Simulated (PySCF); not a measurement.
**Run report: ScNH3OF, single-point calculation**

ScNH3OF, SMILES [NH2][Sc]([OH])[F], computed with BLYP/6-31G*, RKS (PySCF 2.14.0).

The geometry comes from this level: GFN2-xTB.

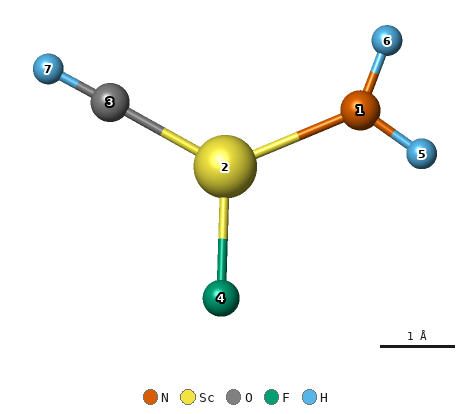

The input geometry (ball-and-stick view, seen on its broad side; atoms are numbered from 1 in the order of the input). Sticks mark near contacts. Bond lengths as drawn: F–Sc 1.80 Å, H–N 1.02 Å, H–O 0.96 Å, N–Sc 1.99 Å and O–Sc 1.80 Å.

Key numbers:

```json
{"quantity": "outcome", "value": "converged"}
{"quantity": "total energy", "value": "−992.418294 hartree"}
{"quantity": "basis functions", "value": "82"}
{"quantity": "HOMO", "value": "−4.87 eV"}
{"quantity": "LUMO", "value": "−1.89 eV"}
{"quantity": "dipole moment", "value": "1.98 D"}
{"quantity": "hardware", "value": "1 thread of Arm Neoverse V1, 24 GiB of memory available, shared host"}
{"quantity": "wall time", "value": "15 s"}
{"quantity": "peak memory", "value": "0.41 GiB"}
```

Input (calc.py):
```python
from pyscf import gto, dft

mol = gto.Mole()
mol.atom = 'start.xyz'
mol.spin = 0
mol.max_memory = 1860
mol.verbose = 3
mol.basis = '6-31g*'
mol.charge = 0
mol.build()

mf = dft.RKS(mol)
mf.xc = 'blyp'
mf.grids.level = 4
mf.conv_tol = 1e-10
mf.kernel()
if not mf.converged:
    mf = mf.newton().run(mf.mo_coeff, mf.mo_occ)

e_tot = mf.e_tot
print('Final energy', e_tot)
```

File start.xyz:
```
7

N     -0.833780     1.224490    -0.171300
Sc     0.059420    -0.554960    -0.167760
O      1.507520    -1.064300     0.762670
F     -0.708050    -1.776030    -1.237700
H     -1.657330     1.413480    -0.748490
H     -0.649910     2.102190     0.312810
H      2.282130    -1.344860     1.249780
```

Run as:
```bash
OMP_NUM_THREADS=1 python calc.py
```

Log:
```
converged SCF energy = -992.418294017244
Final energy -992.4182940172444
```

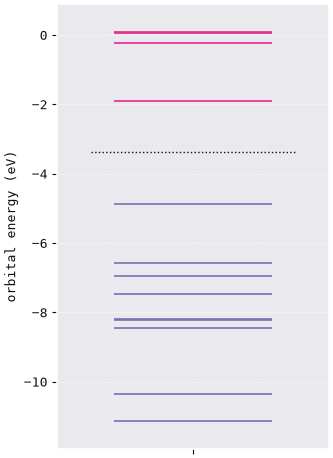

Orbital energies near the frontier; the dotted line parts filled from empty levels, and levels within 0.02 eV of each other stand side by side. Highest filled −4.87 eV, lowest empty −1.89 eV, 2.98 eV apart.
